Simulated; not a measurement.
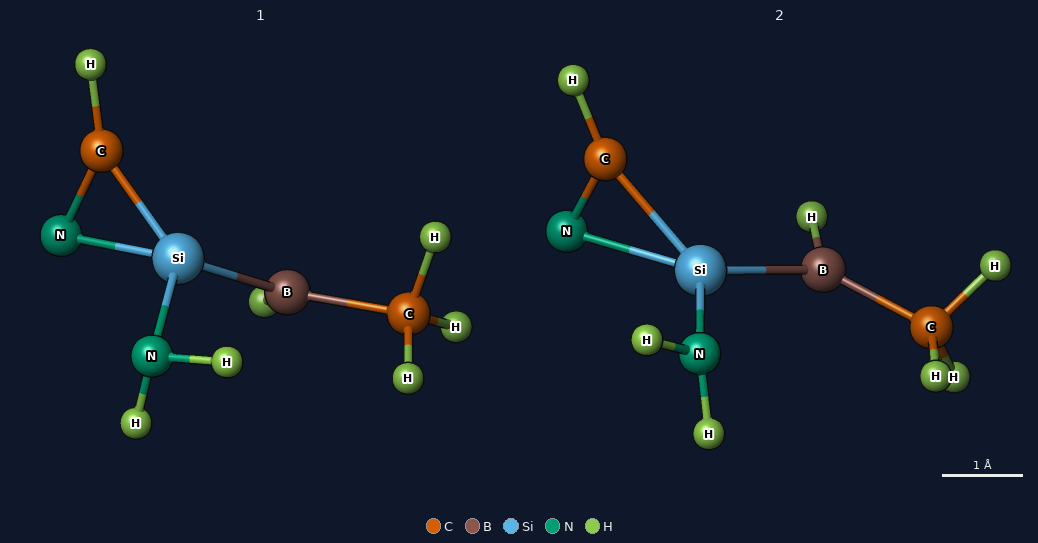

Two geometries of C2H7BN2Si (coarse preliminary run), drawn at one scale. One is the start of a relaxation, the other its converged end. Style: ball-and-stick. Shown from a free direction.

Computed with RKS PBE-D4/def2-SVP. Set-up: force threshold 0.03 eV/Å; at most 200 steps.

Which geometry has the lower energy?

Answer. Structure 2 is the relaxed one. The start comes from a force field. Over 23 accepted moves (26 points after the start) the energy falls by 44.2 kcal/mol. The largest force component goes from 5.7 to 0.028 eV/Å. The line search rejected the trial steps at points 11, 15, 19 of the run, counted from 0. The atom that moves furthest after the best rigid fit is an H atom (1.31 Å). Largest moves by element: H 1.31 Å, N 0.36 Å, B 0.35 Å, C 0.22 Å, Si 0.17 Å. Among the contacts that change: N–Si 1.700 → 1.903 Å, C–Si 1.659 → 1.839 Å, C–N 1.396 → 1.272 Å, N–Si 1.821 → 1.739 Å. Bond angles that change, for instance: Si–N–H 102.1° → 119.8°, N–C–H 146.9° → 131.5°, N–Si–N 107.4° → 117.7°. Among other motions, torsion angles change about B–C by about 55°. Cost: 34 s on 4 threads of Arm Neoverse V2 (shared host).
